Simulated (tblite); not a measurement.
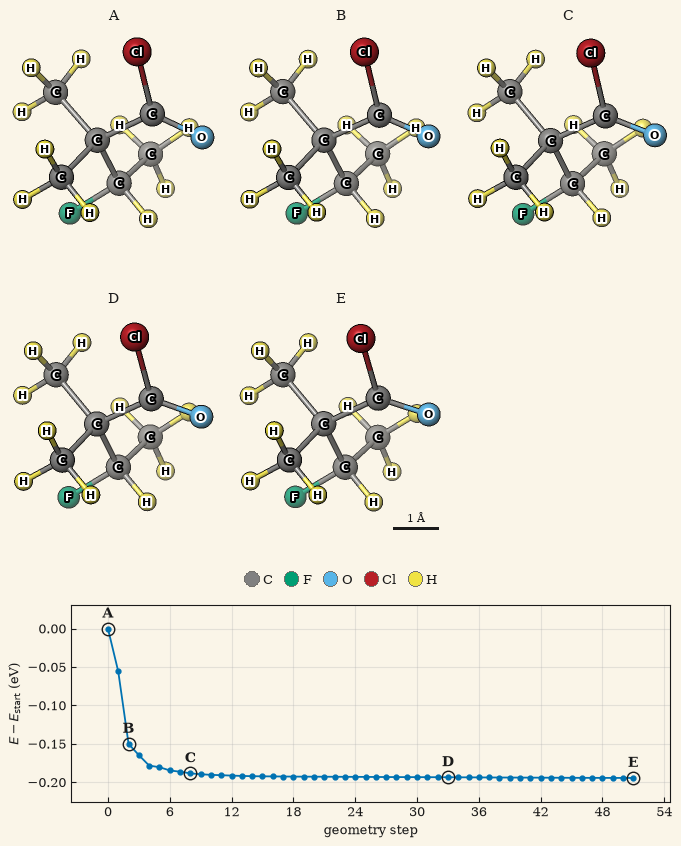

Frames of a relaxation of C₆H₁₀ClFO, marked on the history of the run. A ball-and-stick model, seen from a free direction.

Theory: tblite 0.8.0, GFN2-xTB geometry optimisation, gas phase. 

### What happens along the run?

The largest move after the best rigid fit is that of the O atom, 0.14 Å. Largest moves by element: O 0.14 Å, Cl 0.12 Å, H 0.09 Å, C 0.06 Å, F 0.04 Å. Among the contacts that change: C–O 1.236 → 1.186 Å, C–C 1.532 → 1.506 Å, C–Cl 1.741 → 1.765 Å, C–H 1.107 → 1.087 Å. Among the angles between lasting bonds that change: C–C–O 121.4° → 127.8°, O–C–Cl 124.0° → 119.0°, C–C–H 111.8° → 109.1°. Over 51 geometry steps the energy falls by 0.194 eV. Cost: 0.67 s on 1 thread of Arm Neoverse N1, with other jobs on the host. From step 0 to 2: C and O atoms move most (0.03 Å), energy −0.150 eV. From step 2 to 8: an H atom moves most (0.03 Å), energy −0.038 eV. From step 8 to 33: the Cl atom moves most (0.06 Å), energy −0.005 eV. From step 33 to 51: the O atom moves most (0.07 Å), energy −0.001 eV.
